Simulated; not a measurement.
**C₂H₂ClFS: nudged elastic band**

System: C₂H₂ClFS, SMILES FC(S)=CCl.
Method: RKS r2SCAN/STO-3G.

It belongs to a series of runs on one base structure; here: band between the two ends. Figures and captions count atoms from 1; the log counts them from 0 in places.

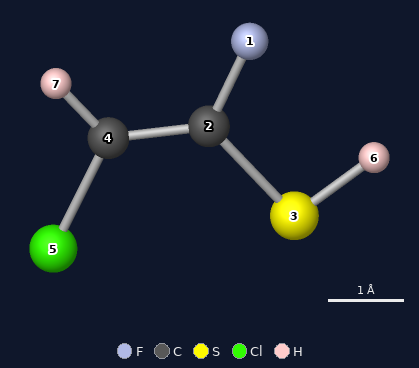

**Figure 1.** The input geometry (ball-and-stick view, seen at a tilt; atoms are numbered from 1 in the order of the input). Bond lengths as drawn: C–C 1.36 Å, C–Cl 1.79 Å, C–F 1.37 Å, C–H 1.09 Å, C–S 1.79 Å and H–S 1.36 Å.

**Input file**
```yaml
crystal:
  periodic: [false, false, false]
  atoms:
    - { symbol: F, position_ang: [0.290494, -1.680873, 0.203203] }
    - { symbol: C, position_ang: [0.099659, -0.327243, 0.106451] }
    - { symbol: S, position_ang: [0.699768, 0.655935, 1.475008] }
    - { symbol: C, position_ang: [-0.517963, 0.187691, -0.991686] }
    - { symbol: Cl, position_ang: [-0.778807, 1.956535, -1.140783] }
    - { symbol: H, position_ang: [1.154494, -0.449436, 2.132547] }
    - { symbol: H, position_ang: [-0.886444, -0.410509, -1.830339] }
basis:
  gaussian: { orbitals: STO-3G }
hamiltonian:
  xc: r2scan
neb:
  order_check: false
  images: 5
  f_tol: 0.05
  max_iterations: 60
  final_atoms:
    - { symbol: F, position_ang: [0.17976658, -2.04355387, -0.08489149] }
    - { symbol: C, position_ang: [0.15287583, -0.69229594, 0.13608873] }
    - { symbol: S, position_ang: [0.89138443, -0.17983721, 1.6774636] }
    - { symbol: C, position_ang: [-0.41805313, 0.10349599, -0.814369] }
    - { symbol: Cl, position_ang: [-0.50770506, 1.8914019, -0.62718221] }
    - { symbol: H, position_ang: [0.61819626, 1.12943403, 1.40973632] }
    - { symbol: H, position_ang: [-0.85526391, -0.27654491, -1.74244495] }
  initial_path:
    images:
      - { positions_ang: [[0.290494, -1.680873, 0.203203], [0.099659, -0.327243, 0.106451], [0.699768, 0.655935, 1.475008], [-0.517963, 0.187691, -0.991686], [-0.778807, 1.956535, -1.140783], [1.154494, -0.449436, 2.132547], [-0.886444, -0.410509, -1.830339]] }
      - { positions_ang: [[0.18471359, -1.75395377, 0.17552894], [0.02758717, -0.38655247, 0.1427132], [0.54688976, 0.49723172, 1.56223006], [-0.47031648, 0.19185303, -0.94671317], [-0.71032423, 1.93558889, -1.09911725], [1.29118381, -0.18113773, 1.93962516], [-0.80853263, -0.37092968, -1.81986595]] }
      - { positions_ang: [[0.07893318, -1.82703454, 0.14785488], [-0.04448466, -0.44586194, 0.17897541], [0.39401151, 0.33852845, 1.64945213], [-0.42266995, 0.19601506, -0.90174035], [-0.64184145, 1.91464278, -1.0574515], [1.42787362, 0.08716055, 1.74670333], [-0.73062125, -0.33135036, -1.80939289]] }
      - { positions_ang: [[-0.02684722, -1.90011531, 0.12018083], [-0.1165565, -0.50517141, 0.21523761], [0.24113327, 0.17982517, 1.73667419], [-0.37502343, 0.20017709, -0.85676752], [-0.57335868, 1.89369668, -1.01578576], [1.56456343, 0.35545882, 1.55378149], [-0.65270988, -0.29177103, -1.79891984]] }
      - { positions_ang: [[0.04202404, -1.94792816, 0.05182339], [-0.02674572, -0.56754625, 0.18885465], [0.45788366, 0.05993771, 1.71693733], [-0.38936666, 0.16795006, -0.84263468], [-0.55147414, 1.89293175, -0.88625124], [1.24910771, 0.61345056, 1.50576643], [-0.72022789, -0.28669566, -1.78009488]] }
      - { positions_ang: [[0.11089531, -1.99574101, -0.01653405], [0.06306505, -0.62992109, 0.16247169], [0.67463404, -0.05994975, 1.69720047], [-0.4037099, 0.13572302, -0.82850184], [-0.5295896, 1.89216682, -0.75671672], [0.93365199, 0.87144229, 1.45775138], [-0.7877459, -0.28162028, -1.76126992]] }
      - { positions_ang: [[0.17976658, -2.04355387, -0.08489149], [0.15287583, -0.69229594, 0.13608873], [0.89138443, -0.17983721, 1.6774636], [-0.41805313, 0.10349599, -0.814369], [-0.50770506, 1.8914019, -0.62718221], [0.61819626, 1.12943403, 1.40973632], [-0.85526391, -0.27654491, -1.74244495]] }
```

Launch command:
```bash
dft run input.yaml --threads 1 --pin off --max-ram 2048MiB --backend cpu --events-out ev --progress --plain --runs-dir out
```

**What the program printed**
```
Engine: dft, x86_64-unknown-linux-gnu
Functional definition: r2SCAN
  parameter k0 = 0.174
  parameter k1 = 0.065
  parameter a1 = 4.9479
  exchange = r2scan_x(k0 = k0, k1 = k1, a1 = a1)
  correlation = r2scan_c
488 factors; integrals over basis functions are off by at most 8.1e-6 eV
mean field evaluation 1: about -27856.1423 eV, gradient 1.4e1 eV
mean field evaluation 2: about -27854.6996 eV, gradient 2.5e1 eV
mean field evaluation 4: about -27856.8775 eV, gradient 1.8e0 eV
mean field evaluation 8: about -27856.8062 eV, gradient 4.9e-2 eV
mean field -27856.80625481 eV, -1023.7187478427 hartree, gradient 6.7e-5 eV, S^2 0.000000; 0 other end points of the search recorded, 0 dependent functions left out
the calculation of the forces begins
reference -27856.80625920 eV, -1023.7187480042 hartree; 28, 28 occupied and 7, 7 virtual orbitals, 488 factors
490 factors; integrals over basis functions are off by at most 1.4e-5 eV
mean field evaluation 16: about -27854.9153 eV, gradient 2.4e1 eV
mean field -27856.82800898 eV, -1023.7195472937 hartree, gradient 3.9e-6 eV, S^2 0.000000; 0 other end points of the search recorded, 0 dependent functions left out
[... from here on the field's lines of each further geometry are left out, up to the last ...]
NEB iter   1: max|band force component| = 2.520e1 eV/Å  barrier→ = 4.7325 eV  barrier← = 4.7542 eV  Δτ_max = 0.1525 Å  (157 SCF iters)
NEB iter   2: max|band force component| = 5.779e0 eV/Å  barrier→ = 0.7107 eV  barrier← = 0.7324 eV  Δτ_max = 0.1704 Å  (129 SCF iters)
NEB iter   3: max|band force component| = 2.607e0 eV/Å  barrier→ = 0.3026 eV  barrier← = 0.3243 eV  Δτ_max = 0.1741 Å  (141 SCF iters)
NEB iter   4: max|band force component| = 1.066e0 eV/Å  barrier→ = 0.2014 eV  barrier← = 0.2232 eV  Δτ_max = 0.1043 Å  (140 SCF iters)
NEB iter   5: max|band force component| = 2.964e-1 eV/Å  barrier→ = 0.1972 eV  barrier← = 0.2190 eV  CI = image 3  Δτ_max = 0.0299 Å  (125 SCF iters)
NEB iter   6: max|band force component| = 1.132e-1 eV/Å  barrier→ = 0.1951 eV  barrier← = 0.2168 eV  CI = image 3  Δτ_max = 0.0068 Å  (130 SCF iters)
the calculation of the forces begins
reference -27856.77519926 eV, -1023.7176065722 hartree; 28, 28 occupied and 7, 7 virtual orbitals, 490 factors
488 factors; integrals over basis functions are off by at most 4.7e-5 eV
mean field evaluation 384: about -27856.6118 eV, gradient 7.9e-2 eV
mean field -27856.61178917 eV, -1023.7116013624 hartree, gradient 1.7e-5 eV, S^2 0.000000; 1 other end points of the search recorded, 0 dependent functions left out
the calculation of the forces begins
reference -27856.61179348 eV, -1023.7116015209 hartree; 28, 28 occupied and 7, 7 virtual orbitals, 488 factors
NEB iter   7: max|band force component| = 3.615e-2 eV/Å  barrier→ = 0.1945 eV  barrier← = 0.2162 eV  CI = image 3  Δτ_max = 0.0000 Å  (238 SCF iters)
```

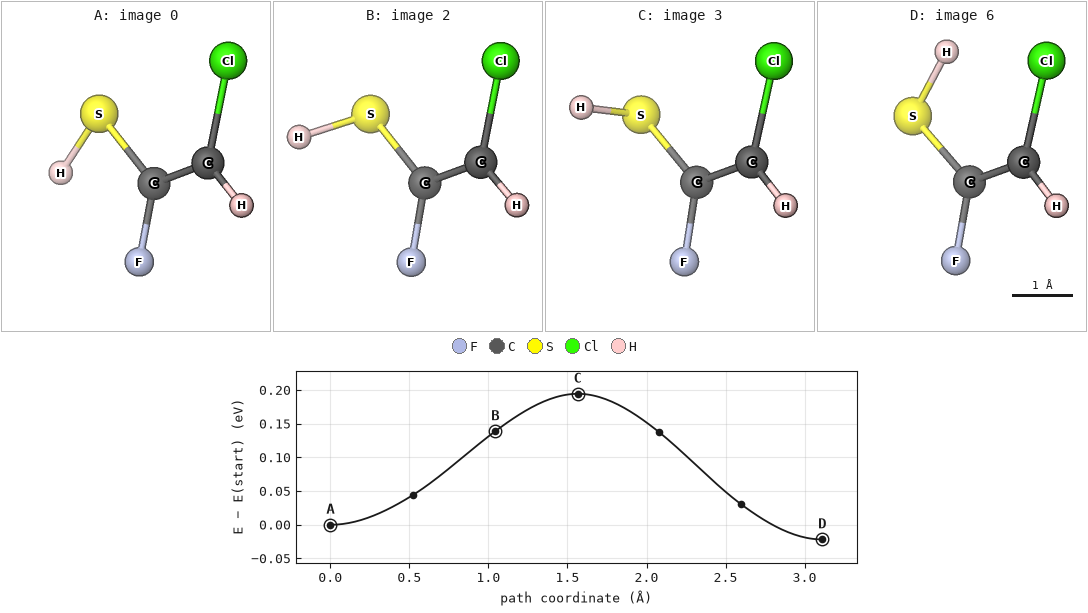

**Figure 2.** Images of the last band (counted from 0; ball-and-stick, seen at a tilt) above the energy along the path; the line is a cubic interpolation that uses the forces. The highest image is number 3, 0.194 eV above the start and 0.216 eV above the end (the climbing image); the end lies 0.022 eV below the start. The path is 3.11 Å long. The band converged in 7 iterations.

```
Total energy: -27856.61179348 eV, -1023.7116015209 hartree
Atom 0 at    -0.035042    -1.895821     0.126644 Å, force     0.004957     0.001650     0.013958 eV/Å
Atom 1 at    -0.085198    -0.524080     0.205711 Å, force    -0.001459    -0.008414    -0.005390 eV/Å
Atom 2 at     0.248218     0.198881     1.819669 Å, force     0.005388     0.002011    -0.006049 eV/Å
Atom 3 at    -0.438181     0.157486    -0.916641 Å, force    -0.000185    -0.013616     0.005977 eV/Å
Atom 4 at    -0.541855     1.945574    -0.963706 Å, force     0.000507     0.002469    -0.001247 eV/Å
Atom 5 at     1.575415     0.379788     1.557502 Å, force    -0.007313    -0.001795     0.000290 eV/Å
Atom 6 at    -0.662156    -0.329728    -1.874778 Å, force    -0.001894     0.017695    -0.007539 eV/Å
Dipole moment:     0.207140    -0.322051     0.043758 e Å
this run last wrote the band of iteration 7 to [file]
```

**The last band as extended XYZ (Å, eV, eV/Å)**
```
7
Properties=species:S:1:pos:R:3:forces:R:3 image=0 energy=-27856.80625
F     0.2905   -1.6809    0.2032    0.0006  -0.0042   0.0003
C     0.0997   -0.3272    0.1065    0.0020   0.0049   0.0048
S     0.6998    0.6559    1.4750   -0.0003  -0.0038  -0.0019
C    -0.5180    0.1877   -0.9917   -0.0013   0.0020  -0.0020
Cl   -0.7788    1.9565   -1.1408    0.0009   0.0010   0.0021
H     1.1545   -0.4494    2.1325   -0.0014   0.0028  -0.0017
H    -0.8864   -0.4105   -1.8303   -0.0004  -0.0027  -0.0015
7
Properties=species:S:1:pos:R:3:forces:R:3 image=1 energy=-27856.76224
F     0.1974   -1.7279    0.2045    0.0424   0.0225   0.0100
C     0.0172   -0.3688    0.1483    0.0201   0.0170  -0.0164
S     0.4280    0.5627    1.6191    0.0276   0.0596  -0.0411
C    -0.4975    0.1841   -0.9837   -0.0079   0.0266  -0.0069
Cl   -0.7050    1.9599   -1.1326   -0.0332  -0.0071  -0.0173
H     1.4371   -0.2878    1.9588   -0.0280  -0.1040   0.0642
H    -0.8160   -0.3900   -1.8600   -0.0210  -0.0146   0.0075
7
Properties=species:S:1:pos:R:3:forces:R:3 image=2 energy=-27856.66746
F     0.0990   -1.8106    0.1623    0.0554   0.0332   0.0147
C    -0.0440   -0.4434    0.1813    0.0167   0.0033  -0.0166
S     0.2698    0.3904    1.7369   -0.0087   0.0752  -0.0209
C    -0.4744    0.1728   -0.9517   -0.0163   0.0261  -0.0167
Cl   -0.6355    1.9549   -1.0614   -0.0389  -0.0002  -0.0307
H     1.5838    0.0272    1.7610    0.0188  -0.1260   0.0712
H    -0.7376   -0.3591   -1.8740   -0.0270  -0.0117  -0.0010
7
Properties=species:S:1:pos:R:3:forces:R:3 image=3 energy=-27856.61179
F    -0.0350   -1.8958    0.1266    0.0050   0.0016   0.0140
C    -0.0852   -0.5241    0.2057   -0.0015  -0.0084  -0.0054
S     0.2482    0.1989    1.8197    0.0054   0.0020  -0.0060
C    -0.4382    0.1575   -0.9166   -0.0002  -0.0136   0.0060
Cl   -0.5419    1.9456   -0.9637    0.0005   0.0025  -0.0012
H     1.5754    0.3798    1.5575   -0.0073  -0.0018   0.0003
H    -0.6622   -0.3297   -1.8748   -0.0019   0.0177  -0.0075
7
Properties=species:S:1:pos:R:3:forces:R:3 image=4 energy=-27856.66877
F    -0.0238   -1.9731    0.0487   -0.0444  -0.0275   0.0134
C    -0.0488   -0.6088    0.2016   -0.0109  -0.0567  -0.0315
S     0.3722   -0.0211    1.8454    0.0216  -0.0777   0.0266
C    -0.4211    0.1364   -0.8755    0.0152   0.0021   0.0292
Cl   -0.5654    1.9223   -0.8033    0.0541  -0.0056   0.0304
H     1.3851    0.7714    1.3985   -0.0489   0.1419  -0.0690
H    -0.6369   -0.2950   -1.8609    0.0133   0.0235   0.0008
7
Properties=species:S:1:pos:R:3:forces:R:3 image=5 energy=-27856.77519
F     0.0631   -2.0274   -0.0270   -0.0255  -0.0177   0.0079
C     0.0388   -0.6721    0.1778    0.0041  -0.0363  -0.0118
S     0.6257   -0.1652    1.7898    0.0658  -0.0497  -0.0196
C    -0.4192    0.1165   -0.8360    0.0212   0.0037   0.0218
Cl   -0.5699    1.8984   -0.6663    0.0651  -0.0045   0.0150
H     1.0260    1.0544    1.3357   -0.1143   0.0890  -0.0257
H    -0.7033   -0.2725   -1.8196   -0.0163   0.0154   0.0123
7
Properties=species:S:1:pos:R:3:forces:R:3 image=6 energy=-27856.82801
F     0.1798   -2.0436   -0.0849   -0.0001  -0.0001  -0.0002
C     0.1529   -0.6923    0.1361   -0.0004  -0.0020  -0.0010
S     0.8914   -0.1798    1.6775    0.0002   0.0013   0.0005
C    -0.4181    0.1035   -0.8144   -0.0003   0.0032   0.0000
Cl   -0.5077    1.8914   -0.6272    0.0001  -0.0025  -0.0004
H     0.6182    1.1294    1.4097    0.0006   0.0004   0.0015
H    -0.8553   -0.2765   -1.7424   -0.0001  -0.0003  -0.0003
```

**Summary**

- outcome: converged
- highest image above the start: 0.195 eV
- highest image above the end: 0.216 eV
- hardware: 1 thread of Intel Xeon, 189 GiB of memory available, shared host
- wall time: 97 s
- peak memory: 0.12 GiB

**Notes**

Whether the highest image is a saddle point, and of what order, was not checked.
